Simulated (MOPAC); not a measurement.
Molecular dynamics of C5H13NOSi

- system: C5H13NOSi
- method: MNDO, closed shell, COSMO solvent dichloromethane (MOPAC 23.2.5)

The atoms were displaced at random from an optimised geometry.

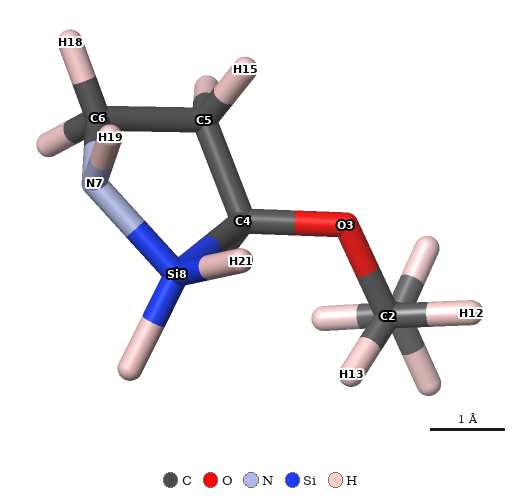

**Figure 1.** The structure as given in the input (stick view, seen at a tilt; atoms are numbered from 1 in the order of the input).

## Input file (c5h13nosi.mop)
```
MNDO EPS=8.93 CYCLES=26 DRC T-PRIORITY=2 AUX(PRECISION=6) T=10M THREADS=1
C5H13NOSi md
CCOC1CCN[SiH2]1
C      3.084158 +1    -0.113376 +1     0.061650 +1
C      2.002032 +1    -1.003612 +1    -0.539999 +1
O      0.837742 +1    -0.982544 +1     0.301456 +1
C     -0.077089 +1     0.040735 +1     0.058109 +1
C     -0.916455 +1     0.355846 +1     1.219657 +1
C     -2.233383 +1     1.041860 +1     0.732026 +1
N     -2.668890 +1     0.429216 +1    -0.496156 +1
Si    -1.461194 +1    -0.293137 +1    -1.387783 +1
H      3.965302 +1    -0.118804 +1    -0.580331 +1
H      2.725449 +1     0.873978 +1    -0.062446 +1
H      3.230934 +1    -0.251301 +1     1.092749 +1
H      2.462235 +1    -2.069716 +1    -0.394579 +1
H      1.712123 +1    -0.834684 +1    -1.520888 +1
H      0.412117 +1     0.962315 +1    -0.303963 +1
H     -1.301811 +1    -0.566125 +1     1.711099 +1
H     -0.410173 +1     0.926014 +1     1.984580 +1
H     -1.941015 +1     2.125313 +1     0.580228 +1
H     -2.955070 +1     1.167372 +1     1.557455 +1
H     -3.326273 +1    -0.315552 +1    -0.170418 +1
H     -1.198931 +1     0.440811 +1    -2.595063 +1
H     -1.768240 +1    -1.711701 +1    -1.467486 +1
```

Hardware: 1 thread of Arm Neoverse N1, 98 GiB of memory available, shared host.

Run as:
```bash
mopac c5h13nosi.mop
```

## Output
```
MOPAC v23.2.5
MNDO CALCULATION RESULTS

 *  MNDO       - The MNDO Hamiltonian to be used
 *  EPS=8.93   - USE COSMO IMPLICIT SOLVATION MODEL
 *  DRC        - DYNAMIC REACTION COORDINATE CALCULATION
 *  THREADS=1  - MULTI-THREADING NOT USED
 *  CYCLES=    - DO A MAXIMUM OF 26 STEPS
 *  AUX        - OUTPUT AUXILIARY INFORMATION
 *  T-PRIOR    - TIME TAKES PRIORITY IN DRC
MNDO EPS=8.93 CYCLES=26 DRC T-PRIORITY=2 AUX(PRECISION=6) T=10M THREADS=1
 C5H13NOSi md
 CCOC1CCN[SiH2]1
   ATOM   CHEMICAL          X               Y               Z
  NUMBER   SYMBOL      (ANGSTROMS)     (ANGSTROMS)     (ANGSTROMS)

     1       C          3.08415800  *  -0.11337600  *   0.06165000  *
     2       C          2.00203200  *  -1.00361200  *  -0.53999900  *
     3       O          0.83774200  *  -0.98254400  *   0.30145600  *
     4       C         -0.07708900  *   0.04073500  *   0.05810900  *
     5       C         -0.91645500  *   0.35584600  *   1.21965700  *
     6       C         -2.23338300  *   1.04186000  *   0.73202600  *
     7       N         -2.66889000  *   0.42921600  *  -0.49615600  *
     8      Si         -1.46119400  *  -0.29313700  *  -1.38778300  *
     9       H          3.96530200  *  -0.11880400  *  -0.58033100  *
    10       H          2.72544900  *   0.87397800  *  -0.06244600  *
    11       H          3.23093400  *  -0.25130100  *   1.09274900  *
    12       H          2.46223500  *  -2.06971600  *  -0.39457900  *
    13       H          1.71212300  *  -0.83468400  *  -1.52088800  *
    14       H          0.41211700  *   0.96231500  *  -0.30396300  *
    15       H         -1.30181100  *  -0.56612500  *   1.71109900  *
    16       H         -0.41017300  *   0.92601400  *   1.98458000  *
    17       H         -1.94101500  *   2.12531300  *   0.58022800  *
    18       H         -2.95507000  *   1.16737200  *   1.55745500  *
    19       H         -3.32627300  *  -0.31555200  *  -0.17041800  *
    20       H         -1.19893100  *   0.44081100  *  -2.59506300  *
    21       H         -1.76824000  *  -1.71170100  *  -1.46748600  *

          CARTESIAN COORDINATES

    NO.       ATOM           X           Y           Z

     1         C          3.0842     -0.1134      0.0617
     2         C          2.0020     -1.0036     -0.5400
     3         O          0.8377     -0.9825      0.3015
     4         C         -0.0771      0.0407      0.0581
     5         C         -0.9165      0.3558      1.2197
     6         C         -2.2334      1.0419      0.7320
     7         N         -2.6689      0.4292     -0.4962
     8        Si         -1.4612     -0.2931     -1.3878
     9         H          3.9653     -0.1188     -0.5803
    10         H          2.7254      0.8740     -0.0624
    11         H          3.2309     -0.2513      1.0927
    12         H          2.4622     -2.0697     -0.3946
    13         H          1.7121     -0.8347     -1.5209
    14         H          0.4121      0.9623     -0.3040
    15         H         -1.3018     -0.5661      1.7111
    16         H         -0.4102      0.9260      1.9846
    17         H         -1.9410      2.1253      0.5802
    18         H         -2.9551      1.1674      1.5575
    19         H         -3.3263     -0.3156     -0.1704
    20         H         -1.1989      0.4408     -2.5951
    21         H         -1.7682     -1.7117     -1.4675

           Empirical Formula: C5 H13 N O Si  =    21 atoms

      MOLECULAR POINT GROUP   :   C1

      RHF CALCULATION, NO. OF DOUBLY OCCUPIED LEVELS = 24

 TIME PRIORITY, INTERVAL = 2.00 FEMTOSECONDS

 FEMTOSECONDS  POINT  POTENTIAL + KINETIC  =   TOTAL     ERROR    REF%   MOVEMENT
     0.000       1   -40.61516    0.00000   -40.61516   0.00000     1   %  0.0000
     2.000      17   -53.49452   12.88362   -40.61089   0.00428     2   %  0.3724
     4.000      17   -59.97983   18.59088   -41.38894  -0.77374     3   %  1.2356
     6.000      47   -63.66815   23.06097   -40.60718   0.00805     4   %  1.7445
     8.000      64   -69.49137   28.87621   -40.61516   0.00010     5   %  2.2061
    10.000      80   -59.58221   18.97072   -40.61149   0.00381     6   %  2.7173
    12.000      94   -60.26526   19.64876   -40.61650  -0.00118     7   %  3.1364
    14.000     111   -56.51549   15.90165   -40.61384   0.00150     8   %  3.4269
    16.000     122   -57.64805   17.05410   -40.59395   0.02142     9   %  3.4735
    18.000     137   -66.09345   25.49644   -40.59701   0.01839    10   %  3.3433
    20.000     155   -60.66120   20.04673   -40.61448   0.00095    11   %  3.2903
    22.000     169   -60.68277   20.06339   -40.61939  -0.00394    12   %  3.3011
    24.000     187   -61.14656   20.53045   -40.61611  -0.00063    13   %  3.4143
    26.000     201   -56.52613   15.91323   -40.61290   0.00261    14   %  3.5900
    28.000     214   -60.39460   19.77562   -40.61898  -0.00344    15   %  3.6929
    30.000     231   -60.76743   20.15664   -40.61079   0.00477    16   %  3.9087
    32.000     246   -62.56701   21.95400   -40.61300   0.00258    17   %  4.2199
    34.000     262   -64.19805   23.61898   -40.57907   0.03655    18   %  4.6111
    36.000     277   -60.62188   19.98530   -40.63659  -0.02094    19   %  4.9496
    38.000     290   -65.27708   24.66273   -40.61435   0.00134    20   %  5.0756
    40.000     308   -62.68849   22.08914   -40.59936   0.01636    21   %  5.1035
    42.000     322   -56.76959   16.15199   -40.61760  -0.00185    22   %  5.1723
    44.000     336   -56.61459   16.01200   -40.60259   0.01318    23   %  5.2674
    46.000     350   -58.35472   17.73692   -40.61780  -0.00201    24   %  5.3449
    48.000     363   -64.23822   23.59753   -40.64069  -0.02487    25   %  5.3360
    50.000     380   -66.69770   26.08071   -40.61699  -0.00114    26   %  5.3742

 *                    *
 * JOB ENDED NORMALLY *
 *                    *

 TOTAL JOB TIME:             4.07 SECONDS

 == MOPAC DONE ==
```

## Trajectory as extended XYZ (Å, eV, eV/Å), 9 of the 26 frames kept, from step=0 to step=25
```
21
Properties=species:S:1:pos:R:3 step=0 time_fs=0.0 energy=-1.76124
C     3.0842   -0.1134    0.0617
C     2.0020   -1.0036   -0.5400
O     0.8377   -0.9825    0.3015
C    -0.0771    0.0407    0.0581
C    -0.9165    0.3558    1.2197
C    -2.2334    1.0419    0.7320
N    -2.6689    0.4292   -0.4962
Si   -1.4612   -0.2931   -1.3878
H     3.9653   -0.1188   -0.5803
H     2.7254    0.8740   -0.0624
H     3.2309   -0.2513    1.0927
H     2.4622   -2.0697   -0.3946
H     1.7121   -0.8347   -1.5209
H     0.4121    0.9623   -0.3040
H    -1.3018   -0.5661    1.7111
H    -0.4102    0.9260    1.9846
H    -1.9410    2.1253    0.5802
H    -2.9551    1.1674    1.5575
H    -3.3263   -0.3156   -0.1704
H    -1.1989    0.4408   -2.5951
H    -1.7682   -1.7117   -1.4675
21
Properties=species:S:1:pos:R:3 step=3 time_fs=6.0 energy=-2.76091
C     3.0796   -0.0937    0.0438
C     1.9940   -1.0268   -0.5050
O     0.8448   -0.9858    0.2928
C    -0.0821    0.0315    0.0034
C    -0.9448    0.3503    1.2460
C    -2.2135    1.0683    0.7400
N    -2.7029    0.4280   -0.4729
Si   -1.4403   -0.2993   -1.3871
H     4.0403   -0.1940   -0.5256
H     2.7438    1.0167   -0.0280
H     3.3154   -0.3154    1.1531
H     2.3635   -2.0501   -0.4868
H     1.7614   -0.8080   -1.6603
H     0.4446    0.9948   -0.2964
H    -1.2377   -0.5947    1.7715
H    -0.3972    0.9788    2.0148
H    -1.9834    2.1334    0.5081
H    -3.0184    1.0648    1.5310
H    -3.4115   -0.2297   -0.2732
H    -1.2129    0.3563   -2.5139
H    -1.7139   -1.5818   -1.5284
21
Properties=species:S:1:pos:R:3 step=6 time_fs=12.0 energy=-2.61335
C     3.0836   -0.0567    0.0316
C     1.9879   -1.0474   -0.4828
O     0.8389   -0.9853    0.2732
C    -0.1058    0.0172   -0.0838
C    -0.9720    0.3411    1.2789
C    -2.2094    1.0975    0.7534
N    -2.7527    0.4278   -0.4414
Si   -1.3965   -0.3029   -1.3674
H     4.0537   -0.2833   -0.4650
H     2.8742    1.0145    0.0311
H     3.3727   -0.3583    1.0539
H     2.2865   -2.1540   -0.5697
H     1.8892   -0.7839   -1.5344
H     0.4411    0.9684   -0.2743
H    -1.1513   -0.5861    1.8562
H    -0.4145    1.0070    1.9585
H    -2.0417    2.1646    0.4570
H    -3.0268    0.9886    1.4967
H    -3.6044   -0.0606   -0.3509
H    -1.1772    0.3554   -2.6095
H    -1.6584   -1.6720   -1.6926
21
Properties=species:S:1:pos:R:3 step=9 time_fs=18.0 energy=-2.86608
C     3.1126   -0.0706    0.0390
C     2.0178   -1.0486   -0.4786
O     0.8002   -0.9761    0.2468
C    -0.1393   -0.0013   -0.1043
C    -0.9639    0.3417    1.2525
C    -2.2562    1.0842    0.7573
N    -2.7572    0.4213   -0.4327
Si   -1.3635   -0.3067   -1.3437
H     3.9994   -0.2578   -0.5860
H     2.9107    0.9967   -0.0109
H     3.3399   -0.3172    1.0849
H     2.3097   -2.1258   -0.4703
H     1.8601   -0.7401   -1.5769
H     0.3893    0.9683   -0.3391
H    -1.1806   -0.5452    1.8767
H    -0.3764    1.0271    1.8870
H    -2.0336    2.1667    0.5519
H    -2.9894    1.1231    1.6132
H    -3.7542    0.1724   -0.3498
H    -1.1595    0.3344   -2.5419
H    -1.5587   -1.5973   -1.7685
21
Properties=species:S:1:pos:R:3 step=12 time_fs=24.0 energy=-2.65157
C     3.1451   -0.1176    0.0485
C     2.0290   -1.0165   -0.4795
O     0.7761   -0.9771    0.2106
C    -0.1611    0.0024   -0.0528
C    -0.9500    0.3601    1.1808
C    -2.3033    1.0536    0.7757
N    -2.7297    0.4122   -0.4302
Si   -1.3627   -0.3082   -1.3222
H     4.0051   -0.2088   -0.6726
H     2.8180    0.9987   -0.1043
H     3.3661   -0.2439    1.1674
H     2.4137   -2.0466   -0.3344
H     1.8083   -0.8264   -1.5923
H     0.3163    0.9640   -0.4393
H    -1.2430   -0.5102    1.8176
H    -0.3129    1.0427    1.8271
H    -2.0067    2.1312    0.6127
H    -2.9705    1.2060    1.6486
H    -3.6937    0.3277   -0.4805
H    -1.1339    0.4243   -2.4660
H    -1.4956   -1.5951   -1.7550
21
Properties=species:S:1:pos:R:3 step=16 time_fs=32.0 energy=-2.71316
C     3.1563   -0.1133    0.0365
C     2.0051   -0.9990   -0.4687
O     0.7939   -1.0050    0.1730
C    -0.1401    0.0369   -0.0415
C    -0.9716    0.4054    1.1714
C    -2.2999    1.0499    0.8020
N    -2.6841    0.3887   -0.4346
Si   -1.4018   -0.3063   -1.3079
H     4.1242   -0.2898   -0.5120
H     2.8248    0.9264   -0.0666
H     3.4968   -0.2817    1.0708
H     2.4240   -2.0830   -0.2784
H     1.9476   -0.9555   -1.5184
H     0.3648    0.9611   -0.3998
H    -1.1760   -0.5262    1.7605
H    -0.3846    1.0666    1.8263
H    -2.1271    2.1433    0.5529
H    -3.1162    0.9308    1.5509
H    -3.5659    0.4147   -0.7978
H    -1.1189    0.5351   -2.3727
H    -1.5327   -1.6277   -1.6484
21
Properties=species:S:1:pos:R:3 step=19 time_fs=38.0 energy=-2.83068
C     3.1612   -0.0865    0.0297
C     2.0413   -1.0442   -0.4551
O     0.7869   -1.0129    0.1682
C    -0.0905    0.0584   -0.0867
C    -0.9773    0.4258    1.2363
C    -2.3170    1.0557    0.7790
N    -2.6637    0.3623   -0.4432
Si   -1.4293   -0.3044   -1.3092
H     4.0766   -0.3394   -0.5007
H     2.9620    0.9877   -0.0176
H     3.4340   -0.3493    1.0692
H     2.3261   -2.0923   -0.3157
H     2.0008   -0.9277   -1.6417
H     0.4994    0.9994   -0.2961
H    -1.1116   -0.5119    1.8024
H    -0.4667    1.1364    1.9179
H    -2.3276    2.1650    0.6727
H    -3.1231    0.7561    1.5088
H    -3.5509    0.6080   -0.8738
H    -1.1395    0.4934   -2.3829
H    -1.6324   -1.6230   -1.5849
21
Properties=species:S:1:pos:R:3 step=22 time_fs=44.0 energy=-2.45504
C     3.1624   -0.0883    0.0420
C     2.0811   -1.0890   -0.4667
O     0.7792   -1.0044    0.1641
C    -0.0581    0.0908   -0.0922
C    -0.9496    0.4442    1.2700
C    -2.3527    1.0253    0.7614
N    -2.6909    0.3602   -0.4468
Si   -1.4318   -0.3052   -1.3197
H     4.0514   -0.3185   -0.6352
H     3.0597    1.0632   -0.0313
H     3.2940   -0.3494    1.1506
H     2.3947   -2.1718   -0.3336
H     1.9365   -0.8644   -1.5311
H     0.5536    1.0093   -0.2508
H    -1.1244   -0.4722    1.8895
H    -0.4818    1.1971    1.9609
H    -2.4514    2.1375    0.8160
H    -3.0783    0.7460    1.5770
H    -3.4937    0.8433   -0.8368
H    -1.1817    0.3973   -2.5554
H    -1.7427   -1.6866   -1.5909
21
Properties=species:S:1:pos:R:3 step=25 time_fs=50.0 energy=-2.89229
C     3.1620   -0.1158    0.0594
C     2.0674   -1.0952   -0.4634
O     0.8019   -0.9956    0.1540
C    -0.0662    0.1210   -0.0433
C    -0.9212    0.4692    1.2410
C    -2.3594    0.9655    0.8132
N    -2.7587    0.3940   -0.4495
Si   -1.4120   -0.3104   -1.3427
H     4.0537   -0.2718   -0.5518
H     2.9455    0.9076   -0.0770
H     3.3353   -0.2557    1.0990
H     2.4919   -2.1290   -0.3378
H     1.9158   -0.9023   -1.5716
H     0.5017    1.0371   -0.3202
H    -1.1101   -0.3949    1.9012
H    -0.4231    1.2055    1.8616
H    -2.4027    2.0944    0.7714
H    -3.0793    0.7184    1.6394
H    -3.4266    0.9062   -0.9169
H    -1.2756    0.1673   -2.5709
H    -1.7520   -1.5651   -1.5595
```

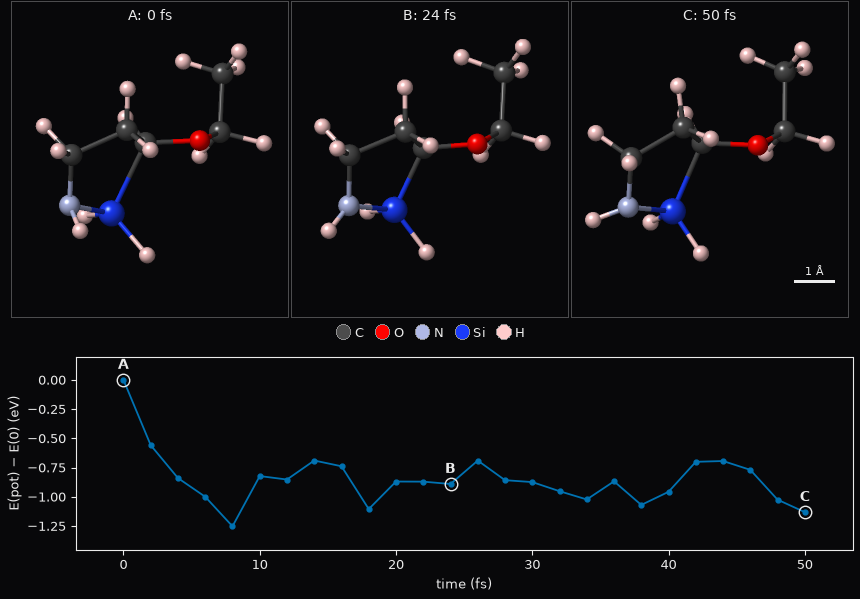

**Figure 2.** Frames of the molecular dynamics (ball-and-stick, seen at a tilt) above the curves, on which the letters mark them. The trajectory kept here has 26 frames over 50 fs. The potential energy ends 1.131 eV below its first value. After an unweighted best fit of the last frame on the first, the root-mean-square displacement is 0.38 Å, and H19 has moved furthest (1.30 Å).

## Key numbers

| quantity | value |
| --- | --- |
| outcome | finished |
| trajectory | 26 frames kept, 50 fs |
| basis functions (step not recorded) | 45 |
| wall time | 4.5 s |
| peak memory | 0.12 GiB |

MOPAC's energies along a path are heats of formation. So short a trajectory is not equilibrated.
